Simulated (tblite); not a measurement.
# C3H13FOSi3: frequency calculation

C3H13FOSi3, computed with GFN2-xTB harmonic vibrations, gas phase (tblite 0.8.0).

It belongs to a series of runs on one base structure; here: H on C replaced by OH.

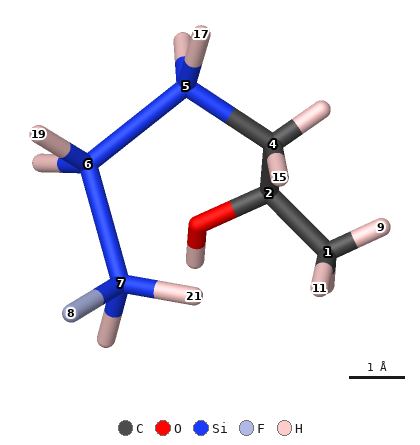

*The structure (stick view, seen at a tilt; atoms are numbered from 1 in the order of the input).*

The input:
```
{"job": {"kind": "ir", "xc": "GFN2-xTB", "basis": "xTB"}, "charge": 0, "multiplicity": 1}
C     -2.299060     0.071504    -0.938097
C     -1.474152    -0.001744     0.343981
O     -0.493689    -1.031785     0.253111
C     -0.748079     1.298555     0.644614
Si     0.574302     1.027120     1.997528
Si     2.142333    -0.478584     1.209411
Si     1.959187    -0.915937    -1.046398
F      3.442322    -0.875172    -1.707339
H     -3.010333     0.890732    -0.876894
H     -2.850216    -0.854224    -1.100565
H     -1.640155     0.239052    -1.787561
H     -2.140111    -0.235720     1.190616
H     -0.920458    -1.853601    -0.009079
H     -1.483023     2.046764     0.936625
H     -0.272430     1.657008    -0.268594
H     -0.160755     0.591025     3.196507
H      1.058097     2.378121     2.324500
H      2.018255    -1.746345     1.955888
H      3.498915    -0.019545     1.575769
H      1.510857    -2.245731    -1.457915
H      1.279275     0.075453    -1.879047
```

The first line tells a small driver script what to run in tblite; the rest is the geometry in Å.

Command:
```bash
OMP_NUM_THREADS=1 python <driver script> task.json out
```

Output:
```
mode    cm-1     km/mol
  1      26.5      0.41
  2      55.4      1.27
  3      84.8      0.86
  4      93.8      1.46
  5     121.7      1.07
  6     153.8      5.91
  7     155.1      2.80
  8     182.9      4.58
  9     218.3      0.27
 10     325.3      0.60
 11     346.9     33.57
 12     354.1    121.01
 13     372.0      4.87
 14     411.0      9.97
 15     436.1      5.81
 16     448.5      5.83
 17     474.8      5.08
 18     501.1      7.66
 19     564.1     14.75
 20     585.7     12.60
 21     620.4    757.91
 22     659.3     66.60
 23     666.8    126.91
 24     753.4     31.86
 25     759.9    177.85
 26     774.4    181.84
 27     792.7     43.41
 28     801.5    344.81
 29     811.6    327.39
 30     841.9    116.42
 31     884.4     26.98
 32     978.0      5.87
 33    1020.8     43.60
 34    1063.9      8.89
 35    1108.4    116.92
 36    1170.4      5.14
 37    1245.1     15.63
 38    1249.5     42.58
 39    1326.5     22.55
 40    1356.2     26.68
 41    1403.6     10.99
 42    1479.9      0.93
 43    1489.7      3.43
 44    1493.6      1.67
 45    2114.3    259.76
 46    2128.8    157.68
 47    2166.0    523.79
 48    2181.6    228.95
 49    2227.6    498.28
 50    2257.8    178.01
 51    2849.7     68.75
 52    2983.7     50.01
 53    3002.4     19.20
 54    3009.4     47.13
 55    3035.6     24.51
 56    3048.1     21.46
 57    3548.7     13.69
```

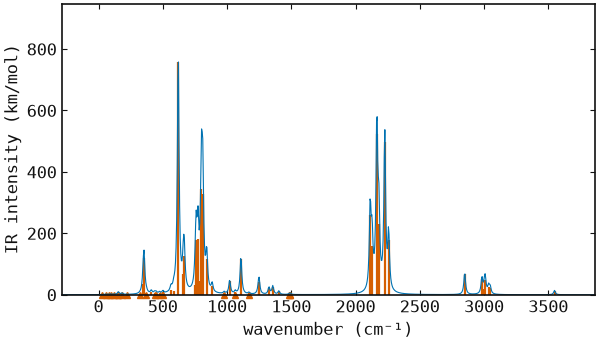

*Harmonic infrared spectrum, unscaled: sticks (degenerate modes added up, dark ones marked on the axis) with a Lorentzian envelope of 16 cm⁻¹ full width, scaled to the tallest stick.*

57 modes from 26 to 3549 cm⁻¹, none imaginary. The strongest line is at 620 cm⁻¹ (758 km/mol).

Results in brief:

| quantity | value |
| --- | --- |
| outcome | converged |
| total energy | −737.0675 eV |
| zero-point energy | 93.2340 kcal/mol |
| hardware | 1 CPU thread, shared host |
| wall time | 1.8 s |
| peak memory | 0.18 GiB |

Hardware: one thread of Arm Neoverse N1. The machine was shared with other jobs.
